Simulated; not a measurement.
## How fast states decay through B2I3Br3

A new crystal, B2I3Br3: structure, gap and complex bands. It is built by putting I for part of the Br in the BBr3 structure of space group P6_3/m, with the volume rescaled by atomic radii. The parent structure comes from the Materials Project.

Program: an electronic-structure code. Level of theory: PBE DFT, plane waves, PAW files, in the first sound run; inputs show where later runs differ. Results are calculated unless marked as measured.

The structure was built from a prototype and need not be the compound's stable phase.

## Step 1: The starting structure

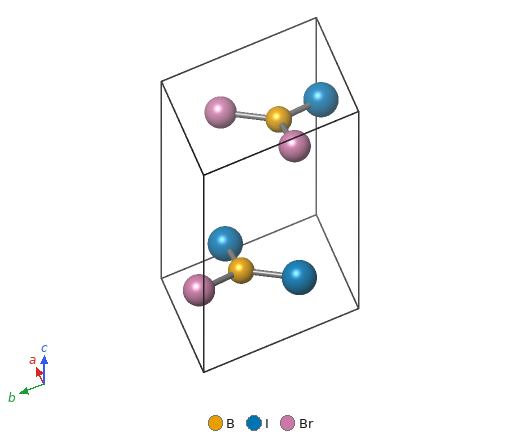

The cell as given, from a free direction (boron orange, iodine blue, bromine pink).

## Step 2: Cell and atoms at rest

The substituted atoms don't fit the parent's cell, so cell and atoms relax together. A small smearing keeps the run stable in case the gap closes on the way.

input.yaml

```yaml
crystal:
  lattice:
    - [6.8362847057, 0.0, 0.0]
    - [-3.4181423529, 5.9203962227, 0.0]
    - [0.0, 0.0, 7.3169456494]
  atoms:
    - { symbol: B, position: [0.3333333333, 0.6666666667, 0.25] }
    - { symbol: B, position: [0.6666666667, 0.3333333333, 0.75] }
    - { symbol: I, position: [0.05520465, 0.36736443, 0.25] }
    - { symbol: I, position: [0.68784022, 0.05520465, 0.75] }
    - { symbol: Br, position: [0.36736443, 0.31215978, 0.75] }
    - { symbol: I, position: [0.63263557, 0.68784022, 0.25] }
    - { symbol: Br, position: [0.31215978, 0.94479535, 0.25] }
    - { symbol: Br, position: [0.94479535, 0.63263557, 0.75] }
kpoints:
  mp_grid: { grid: [4, 4, 4] }
scf:
  occupations: { method: gaussian, width: 0.03 }
hamiltonian:
  xc: pbe
output:
  forces: true
  stress: true
relax:
  f_tol: 0.02
  max_steps: 60
  cell: {}
```

Launch:

```console
dft run input.yaml --threads 2 --pin off --max-ram 4096MiB --backend cpu --events-out ev --progress --plain --runs-dir out
```

Numbers of over 12 decimals in the logs are rounded to 6 here.

The log of the run:

```text
Engine: dft, aarch64-unknown-linux-gnu
Pseudopotentials: kind: paw
Pseudopotential: B, paw, valence charge 3, recommended cutoff 420 eV (normal), B.paw
Pseudopotential: I, paw, valence charge 17, recommended cutoff 420 eV (normal), I.paw
Pseudopotential: Br, paw, valence charge 7, recommended cutoff 420 eV (normal), Br.paw
Functional definition: PBE
  parameter kappa = 0.804
  parameter beta = 0.066725
  exchange = pbe_x(kappa = kappa, mu = beta*pi^2/3)
  correlation = pbe_c(beta = beta)
Crystal: 8 atoms, lattice volume = 296.143 Å³
Basis set: ecut = 420 eV, 5809 PW (Γ), exchange–correlation on 96×96×100 points (8 copies of the dense FFT grid, shifted against one another)
Bands: 47, of which v1, the nominal top of the filled ones, is band 39 counted from 1 (38 counted from 0)
Symmetry: 2 space group operations
Space group: Pm (ITA 6), of the structure as read, at distance tolerance 6.7e-5 Å
k-points: 30 of 64 (time reversal used)
Non-local potential: B, projectors of the file, l = 0: 2, l = 1: 2, l = 2: 1
Non-local potential: I, projectors of the file, l = 0: 2, l = 1: 2, l = 2: 2, l = 3: 2
Non-local potential: Br, projectors of the file, l = 0: 2, l = 1: 2, l = 2: 2
PAW form: soft (Blöchl's): semilocal exchange-correlation on the pseudo side does not see the compensation charge
PAW one-centre angular grid: B, 110 points (default); XC on 64 Gauss nodes
PAW one-centre angular grid: I, 590 points (default); XC on 64 Gauss nodes
PAW one-centre angular grid: Br, 110 points (default); XC on 64 Gauss nodes
Initial density: superposition of atomic densities (neutral atoms: chi_scale 0, normalization atom), corrected by the library's trained network
Initial wavefunctions: pseudopotential atomic-orbital guess
Functional: x = pbe(κ = 0.804, μ = 0.219515), c = pbe(β = 0.066725)
SCF iter   1: F=—  HF=-31201.656878 eV  |F-HF|=—  |Δ(HF+E_count)|=         —  Δρ=1.23e-3  dr2=6.65e-3  ethr=1.77e-3  ⟨swp⟩=9.8  Hψ=6980  notcnv=0  defer=16
preconditioner: auto → Resta (q_TF=auto, 2.184 Å⁻¹)  ε∞=3.1  [insulator: Δε(μ)=2.869 eV  Ē_g=10.242 eV  σ=0.030 eV  W_gap=1.00  n_scr=58 (ndim 8)  ℏωp=14.9 eV  f_vac=0.120  D(μ)=0.00/eV (n_scr^D=0)  ε∞_Penn≈3.1]
SCF iter   2: F=—  HF=-31201.662744 eV  |F-HF|=—  |Δ(HF+E_count)|=   5.87e-3  Δρ=7.24e-4  dr2=2.70e-3  ethr=8.52e-6  ⟨swp⟩=3.0  Hψ=3391  notcnv=0  defer=104
SCF iter   3: F=—  HF=-31201.662735 eV  |F-HF|=—  |Δ(HF+E_count)|=   8.80e-6  Δρ=4.04e-4  dr2=5.28e-4  ethr=3.46e-6  ⟨swp⟩=2.8  Hψ=1933  notcnv=0  defer=104
SCF iter   4: F=—  HF=-31201.663028 eV  |F-HF|=—  |Δ(HF+E_count)|=   2.93e-4  Δρ=1.17e-4  dr2=1.00e-4  ethr=6.77e-7  ⟨swp⟩=3.0  Hψ=2815  notcnv=0  defer=104
SCF iter   5: F=—  HF=-31201.663016 eV  |F-HF|=—  |Δ(HF+E_count)|=   1.26e-5  Δρ=4.74e-5  dr2=1.66e-5  ethr=1.28e-7  ⟨swp⟩=2.5  Hψ=2255  notcnv=0  defer=104
SCF iter   6: F=—  HF=-31201.662893 eV  |F-HF|=—  |Δ(HF+E_count)|=   1.23e-4  Δρ=1.11e-5  dr2=8.47e-7  ethr=2.13e-8  ⟨swp⟩=2.0  Hψ=1845  notcnv=0  defer=104
SCF iter   7: F=—  HF=-31201.662893 eV  |F-HF|=—  |Δ(HF+E_count)|=   5.83e-8  Δρ=4.88e-6  dr2=1.59e-7  ethr=1.09e-9  ⟨swp⟩=2.5  Hψ=2403  notcnv=0  defer=104
SCF iter   8: F=-31201.662893 eV  HF=-31201.662893 eV  |F-HF|=1.78e-8  |Δ(HF+E_count)|=   2.27e-9  Δρ=2.26e-6  dr2=3.20e-8  ethr=1.28e-10  ⟨swp⟩=5.0  Hψ=5100  notcnv=0
SCF 1 converged in 8 iterations: F = -31201.662893 eV  dr2 = 3.20e-8
  greatest PAW one-centre occupation: 0.999 electrons in one spin orbital (limit 2), on the I atom at site 2 (counted from 0), in its partial waves of l = 2
relax step   1: F+E_penalty+E_count = -31201.66289324 eV  Δ(F+E_penalty+E_count) = +0.000e0 eV  max|allowed force component| = 2.959e0 eV/Å  Δτ_max = 0.0000 Å  P = +2.838 GPa  Ω = 296.143 Å³  (8 SCF iters, dr2 threshold 1.00e-7 eV, accepted)
Crystal: 8 atoms, lattice volume = 319.924 Å³
Basis set: ecut = 420 eV, 6283 PW (Γ), exchange–correlation on 96×96×100 points (8 copies of the dense FFT grid, shifted against one another)
Initial density: handed on by an earlier stage of this run
Initial wavefunctions: those handed on with the density
iter 1 solved again at ethr=7.17e-4 eV; its pass at ethr=3.10e-3 eV (dr2=5.59e-1 eV) is discarded
SCF iter   1: F=—  HF=-31202.420825 eV  |F-HF|=—  |Δ(HF+E_count)|=         —  Δρ=1.09e-2  dr2=5.57e-1  ethr=7.17e-4  ⟨swp⟩=2.3  Hψ=8256  notcnv=0
preconditioner: auto → Resta (q_TF=auto, 2.156 Å⁻¹)  ε∞=3.0  [insulator: Δε(μ)=2.997 eV  Ē_g=10.055 eV  σ=0.030 eV  W_gap=1.00  n_scr=58 (ndim 8)  ℏωp=14.4 eV  f_vac=0.176  D(μ)=0.00/eV (n_scr^D=0)  ε∞_Penn≈3.0]
SCF iter   2: F=—  HF=-31202.289208 eV  |F-HF|=—  |Δ(HF+E_count)|=   1.32e-1  Δρ=4.34e-3  dr2=4.35e-2  ethr=7.14e-4  ⟨swp⟩=4.7  Hψ=2565  notcnv=0
SCF iter   3: F=—  HF=-31202.282542 eV  |F-HF|=—  |Δ(HF+E_count)|=   6.67e-3  Δρ=1.92e-3  dr2=8.91e-3  ethr=5.57e-5  ⟨swp⟩=2.6  Hψ=2361  notcnv=0  defer=112
SCF iter   4: F=—  HF=-31202.281983 eV  |F-HF|=—  |Δ(HF+E_count)|=   5.59e-4  Δρ=3.00e-4  dr2=4.37e-4  ethr=1.14e-5  ⟨swp⟩=2.2  Hψ=1956  notcnv=0  defer=112
SCF iter   5: F=—  HF=-31202.281960 eV  |F-HF|=—  |Δ(HF+E_count)|=   2.35e-5  Δρ=1.13e-4  dr2=6.56e-5  ethr=5.60e-7  ⟨swp⟩=2.0  Hψ=2461  notcnv=0  defer=112
SCF iter   6: F=—  HF=-31202.282006 eV  |F-HF|=—  |Δ(HF+E_count)|=   4.64e-5  Δρ=3.63e-5  dr2=8.89e-6  ethr=8.40e-8  ⟨swp⟩=2.0  Hψ=2460  notcnv=0  defer=112
SCF iter   7: F=—  HF=-31202.282009 eV  |F-HF|=—  |Δ(HF+E_count)|=   3.18e-6  Δρ=1.60e-5  dr2=1.81e-6  ethr=1.14e-8  ⟨swp⟩=2.0  Hψ=1819  notcnv=0  defer=112
SCF iter   8: F=-31202.282010 eV  HF=-31202.282010 eV  |F-HF|=8.24e-8  |Δ(HF+E_count)|=   9.12e-8  Δρ=4.34e-6  dr2=1.16e-7  ethr=1.03e-9  ⟨swp⟩=5.0  Hψ=5122  notcnv=0
SCF 2 converged in 8 iterations: F = -31202.282010 eV  dr2 = 1.16e-7
  greatest PAW one-centre occupation: 0.999 electrons in one spin orbital (limit 2), on the I atom at site 3 (counted from 0), in its partial waves of l = 2
relax step   2: F+E_penalty+E_count = -31202.28200960 eV  Δ(F+E_penalty+E_count) = -6.191e-1 eV  max|allowed force component| = 8.402e-1 eV/Å  Δτ_max = 0.1716 Å  P = +0.108 GPa  Ω = 319.924 Å³  energy of the carried Pulay correction = -3.760e-3 eV  (8 SCF iters, dr2 threshold 8.00e-7 eV, accepted)
Crystal: 8 atoms, lattice volume = 337.867 Å³
Basis set: ecut = 420 eV, 6563 PW (Γ), exchange–correlation on 96×96×100 points (8 copies of the dense FFT grid, shifted against one another)
iter 1 solved again at ethr=5.16e-5 eV; its pass at ethr=3.10e-3 eV (dr2=4.03e-2 eV) is discarded
SCF iter   1: F=—  HF=-31202.401405 eV  |F-HF|=—  |Δ(HF+E_count)|=         —  Δρ=4.51e-3  dr2=4.03e-2  ethr=5.16e-5  ⟨swp⟩=4.0  Hψ=8665  notcnv=0
[...]
[... from here on, the SCF cycles and remarks between the steps are left out ...]
relax step   4: F+E_penalty+E_count = -31202.40861286 eV  Δ(F+E_penalty+E_count) = -1.338e-2 eV  max|allowed force component| = 3.238e-1 eV/Å  Δτ_max = 0.0445 Å  P = +0.233 GPa  Ω = 351.009 Å³  energy of the carried Pulay correction = -8.261e-3 eV  (6 SCF iters, dr2 threshold 8.00e-7 eV, accepted)
relax step   5: F+E_penalty+E_count = -31202.41810339 eV  Δ(F+E_penalty+E_count) = -9.491e-3 eV  max|allowed force component| = 1.264e-2 eV/Å  Δτ_max = 0.0332 Å  P = +0.019 GPa  Ω = 362.877 Å³  energy of the carried Pulay correction = -9.868e-3 eV  (6 SCF iters, dr2 threshold 8.00e-7 eV, accepted)
relax step   6: F+E_penalty+E_count = -31202.41811387 eV  Δ(F+E_penalty+E_count) = -1.048e-5 eV  max|allowed force component| = 1.378e-2 eV/Å  Δτ_max = 0.0126 Å  P = -0.012 GPa  Ω = 367.164 Å³  energy of the carried Pulay correction = -1.043e-2 eV  (9 SCF iters, accepted)
relax step   7: F+E_penalty+E_count = -31202.43706293 eV  Δ(F+E_penalty+E_count) = -1.895e-2 eV  max|allowed force component| = 1.349e-2 eV/Å  Δτ_max = 0.0000 Å  P = +0.049 GPa  Ω = 367.164 Å³  stress off target by 8.61e-2 GPa  SCF on the basis re-selected at this cell (its energy is not comparable with the rows above)  (9 SCF iters)
relax step   8: F+E_penalty+E_count = -31202.43899800 eV  Δ(F+E_penalty+E_count) = -1.935e-3 eV  max|allowed force component| = 3.258e-3 eV/Å  Δτ_max = 0.0249 Å  P = +0.030 GPa  Ω = 375.383 Å³  energy of the carried Pulay correction = -1.078e-3 eV  (7 SCF iters, dr2 threshold 1.85e-8 eV, accepted)
relax step   9: F+E_penalty+E_count = -31202.43912139 eV  Δ(F+E_penalty+E_count) = -1.234e-4 eV  max|allowed force component| = 1.002e-2 eV/Å  Δτ_max = 0.0326 Å  P = +0.002 GPa  Ω = 386.990 Å³  energy of the carried Pulay correction = -2.782e-3 eV  (8 SCF iters, dr2 threshold 7.38e-9 eV, accepted)
relax step  10: F+E_penalty+E_count = -31202.43870610 eV  Δ(F+E_penalty+E_count) = +4.153e-4 eV  max|allowed force component| = 1.352e-2 eV/Å  Δτ_max = 0.0068 Å  P = +0.002 GPa  Ω = 390.275 Å³  energy of the carried Pulay correction = -3.303e-3 eV  (9 SCF iters, accepted)
relax step  11: F+E_penalty+E_count = -31202.43827672 eV  Δ(F+E_penalty+E_count) = +4.294e-4 eV  max|allowed force component| = 9.289e-3 eV/Å  Δτ_max = 0.0090 Å  P = -0.003 GPa  Ω = 393.353 Å³  energy of the carried Pulay correction = -3.806e-3 eV  (9 SCF iters, accepted)
Basis set: ecut = 420 eV, 7693 PW (Γ), exchange–correlation on 100×100×120 points (8 copies of the dense FFT grid, shifted against one another)
iter 1 solved again at ethr=1.97e-6 eV; its pass at ethr=3.10e-3 eV (dr2=1.54e-3 eV) is discarded
SCF iter   1: F=—  HF=-31202.383823 eV  |F-HF|=—  |Δ(HF+E_count)|=         —  Δρ=5.99e-4  dr2=1.12e-4  ethr=1.97e-6  ⟨swp⟩=4.0  Hψ=10760  notcnv=0
preconditioner: auto → Resta (q_TF=auto, 2.083 Å⁻¹)  ε∞=2.7  [insulator: Δε(μ)=2.982 eV  Ē_g=9.927 eV  σ=0.030 eV  W_gap=1.00  n_scr=58 (ndim 8)  ℏωp=13.0 eV  f_vac=0.309  D(μ)=0.00/eV (n_scr^D=0)  ε∞_Penn≈2.7]
SCF iter   2: F=—  HF=-31202.417371 eV  |F-HF|=—  |Δ(HF+E_count)|=   3.35e-2  Δρ=3.01e-4  dr2=1.58e-5  ethr=1.43e-7  ⟨swp⟩=4.0  Hψ=3122  notcnv=0
SCF iter   3: F=—  HF=-31202.433275 eV  |F-HF|=—  |Δ(HF+E_count)|=   1.59e-2  Δρ=1.58e-4  dr2=8.67e-6  ethr=2.02e-8  ⟨swp⟩=3.0  Hψ=2693  notcnv=0
SCF iter   4: F=—  HF=-31202.441748 eV  |F-HF|=—  |Δ(HF+E_count)|=   8.47e-3  Δρ=2.03e-5  dr2=7.48e-7  ethr=1.11e-8  ⟨swp⟩=2.8  Hψ=2426  notcnv=0
SCF iter   5: F=—  HF=-31202.441835 eV  |F-HF|=—  |Δ(HF+E_count)|=   8.68e-5  Δρ=3.63e-6  dr2=1.40e-7  ethr=9.59e-10  ⟨swp⟩=2.0  Hψ=2040  notcnv=0
SCF iter   6: F=—  HF=-31202.441835 eV  |F-HF|=—  |Δ(HF+E_count)|=   3.22e-7  Δρ=1.76e-6  dr2=4.38e-8  ethr=1.79e-10  ⟨swp⟩=2.0  Hψ=1928  notcnv=0
SCF iter   7: F=—  HF=-31202.441835 eV  |F-HF|=—  |Δ(HF+E_count)|=   4.73e-8  Δρ=8.51e-7  dr2=9.94e-9  ethr=5.62e-11  ⟨swp⟩=2.0  Hψ=1877  notcnv=0
SCF iter   8: F=—  HF=-31202.441835 eV  |F-HF|=—  |Δ(HF+E_count)|=   5.53e-9  Δρ=3.52e-7  dr2=1.62e-9  ethr=1.27e-11  ⟨swp⟩=2.0  Hψ=1898  notcnv=0
SCF iter   9: F=-31202.441835 eV  HF=-31202.441835 eV  |F-HF|=5.09e-11  |Δ(HF+E_count)|=   1.04e-9  Δρ=6.21e-8  dr2=3.63e-11  ethr=1.00e-12  ⟨swp⟩=4.0  Hψ=6208  notcnv=0
SCF 12 converged in 9 iterations: F = -31202.441835 eV  dr2 = 3.63e-11
relax step  12: F+E_penalty+E_count = -31202.44183497 eV  Δ(F+E_penalty+E_count) = -3.558e-3 eV  max|allowed force component| = 9.320e-3 eV/Å  Δτ_max = 0.0000 Å  P = -0.007 GPa  Ω = 393.353 Å³  stress off target by 2.14e-2 GPa  SCF on the basis re-selected at this cell (its energy is not comparable with the rows above)  (9 SCF iters)
basis re-selected at this cell: Δ(F+E_penalty+E_count) = -3.558e-3 eV, ΔP = -0.004 GPa vs the last step (what re-selecting the basis moved, of the pressure what is left beyond the Pulay correction that the steps carried, after the strain that the cell walked since its last selection, with what the two solves' SCF thresholds leave and, on support functions, any second-order correction that the steps lacked; it is no measure of the basis error at this ecutwfc). The dense FFT grid was sized anew with the basis: this SCF ran on 50×50×60 points, the steps before it on 50×50×54, so part of this shift can come from that change (see relax.cell in the input reference). [rest of the remark cut]
SCF converged after 9 iterations
Free energy (F): -31202.441835 eV
Harris-Foulkes:  -31202.441835 eV  (|F-HF|=5.09e-11)
Internal energy: -31202.441835 eV  (E = F + TS)
E sigma→0 (E₀):  -31202.441835 eV
Fermi energy:    1.215556 eV
--- Per-component energies (eV) ---
  E_band       = -1569.923945
  E_kinetic    = 1049.339447
  E_local      = -9427.387728  (includes V_loc(G=0)·N_el)
  E_nonlocal   = -36.090053
  E_hartree    = 4448.178699
  E_xc         = -1233.641675
  E_vxc        = -761.379415  (∫ρ·V_xc dr)
  E_paw        = -21346.565440  (= ΣΔE_a)
  E_vpaw       = -1290.763336  (= ΣTr[D̂ρ^β])
  E_aug_tail   = -0.000005  (compensation charges beyond the density's cutoff)
  E_ewald      = -4656.275082
  E_smearing   = -0.000000  (= −TS)
  E_closure    = 0.000000  (closes the sum)
  Σ components = -31202.441835   (vs F -31202.441835, Δ=0.00e0)
--- Forces (eV/Å), atoms counted from 1 ---
  atom   1  B     -0.00931426     0.00123316     0.00000000
  atom   2  B      0.00387840    -0.00553783    -0.00000000
  atom   3  I      0.00932002    -0.00082246     0.00000000
  atom   4  I     -0.00213881     0.00056033    -0.00000000
  atom   5  Br    -0.00422815     0.00028885    -0.00000000
  atom   6  I      0.00342369    -0.00917332    -0.00000000
  atom   7  Br    -0.00331477     0.00857957     0.00000000
  atom   8  Br     0.00237386     0.00487215     0.00000000
  max |Σ_I F_I| component: 4.53e-7 eV/Å
--- Stress (GPa, compression-positive) ---
       -0.012765      -0.010389      -0.000000
       -0.010389      -0.009009       0.000000
       -0.000000       0.000000       0.001795
  P = ⅓ Tr σ = -0.0067 GPa (-0.067 kbar)
--- Relaxed structure (10 steps of the walk, 10 accepted, 2 SCFs on fresh bases) ---
  F+E_penalty+E_count = -31202.44183497 eV   max|allowed force component| = 9.320e-3 eV/Å   (the final SCF, on the basis selected at the relaxed cell)
  cell:  # Å, volume = 393.3528 Å³
    - [7.341318, 0.075018, 1.6319649820862353e-16]
    - [-3.605692, 6.380235, -7.438542543690405e-17]
    - [1.7467088615681539e-16, 8.914241002909324e-18, 8.349699]
  atoms:
    - { symbol: B, position: [0.335796, 0.671930, 0.25] }
    - { symbol: B, position: [0.662028, 0.341286, 0.75] }
    - { symbol: I, position: [0.069980, 0.370254, 0.25] }
    - { symbol: I, position: [0.696442, 0.069109, 0.75] }
    - { symbol: Br, position: [0.391385, 0.317150, 0.75] }
    - { symbol: I, position: [0.640534, 0.705583, 0.25] }
    - { symbol: Br, position: [0.301226, 0.913963, 0.25] }
    - { symbol: Br, position: [0.902609, 0.610724, 0.75] }
```

Run time: 3.4 min. Hardware: 2 threads of Arm Neoverse V2, shared host; peak memory 0.8 GiB.

The steps of the relaxation:

```csv
step,energy less that of the first step (eV),largest force component (eV/Å),pressure (GPa),volume (Å³)
1,0.0000,2.9591,2.84,296.14
2,-0.6191,0.8402,0.11,319.92
3,-0.7323,0.2786,0.00,337.87
4,-0.7457,0.3238,0.23,351.01
5,-0.7552,0.0126,0.02,362.88
6,-0.7552,0.0138,-0.01,367.16
7*,-0.7742,0.0135,0.05,367.16
8,-0.7761,0.0033,0.03,375.38
9,-0.7762,0.0100,0.00,386.99
10,-0.7758,0.0135,0.00,390.28
11,-0.7754,0.0093,0.00,393.35
12*,-0.7789,0.0093,-0.01,393.35
```

Relaxation steps marked * repeat the geometry before them on a plane-wave basis chosen anew for their cell, so energy and pressure can jump there.

Forces are held to the 2 operations that the run works with; a distortion that breaks them can't arise in this run.

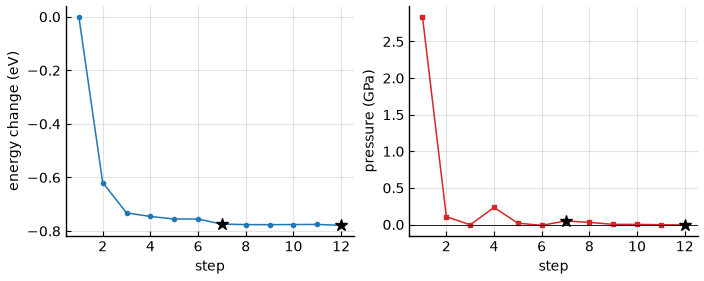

Energy and pressure along the relaxation. Stars mark steps on a basis chosen anew.

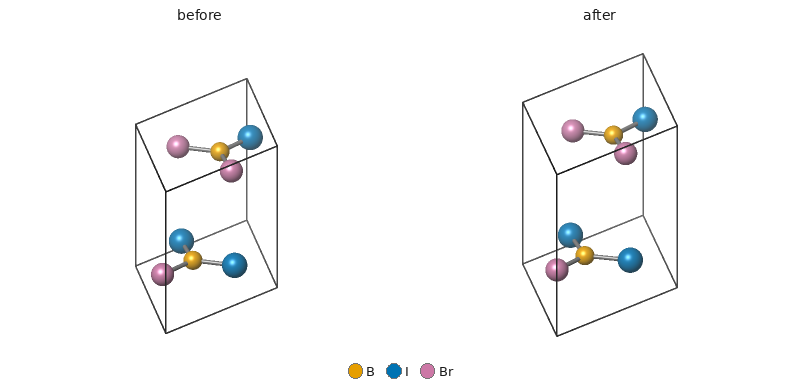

Before and after, at one scale.

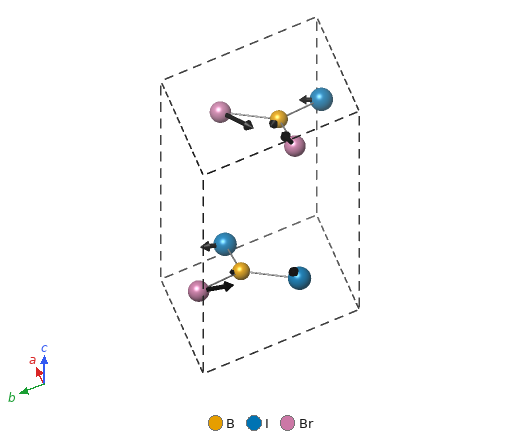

Displacements in the relaxation, exaggerated, measured against the changing cell; the longest in the cell stands for 0.27 Å.

```csv
cell as run,before,after,change
a (Å),6.836,7.342,+7.4 %
b (Å),6.836,7.329,+7.2 %
c (Å),7.317,8.350,+14.1 %
γ (°),120.00,118.89,-0.9 %
volume (Å³/atom),37.02,49.17,+32.8 %
```

The atoms that moved most (Å, as changes of fractional coordinates times the final cell):

```csv
atom,dx,dy,dz,length
Br8,-0.231,-0.143,0.000,0.271
Br7,0.031,-0.198,0.000,0.200
Br5,0.158,0.034,0.000,0.162
I6,-0.006,0.114,0.000,0.114
I3,0.098,0.020,0.000,0.100
I4,0.013,0.089,0.000,0.090
B2,-0.063,0.050,0.000,0.080
B1,-0.001,0.034,0.000,0.034
```

This step gave:

* free energy: -31202.4418 eV
* Fermi energy: 1.216 eV
* pressure: -0.006660 GPa

The largest force component on a free atom ends at 0.0093 eV/Å.

(Part 1 of 2 ends here.)

[Logs are printed without paths, hosts, clocks, repeated set-up lines and the standing remarks that a program may print on its own settings, such as how far it seeks lower states.]

[Hosts, paths, dates, database ids (printed as entryN), source tags and the programs' standing remarks are cut or masked in the printed files.]

[New means built here by substitution; the compound itself may be known and measured.]
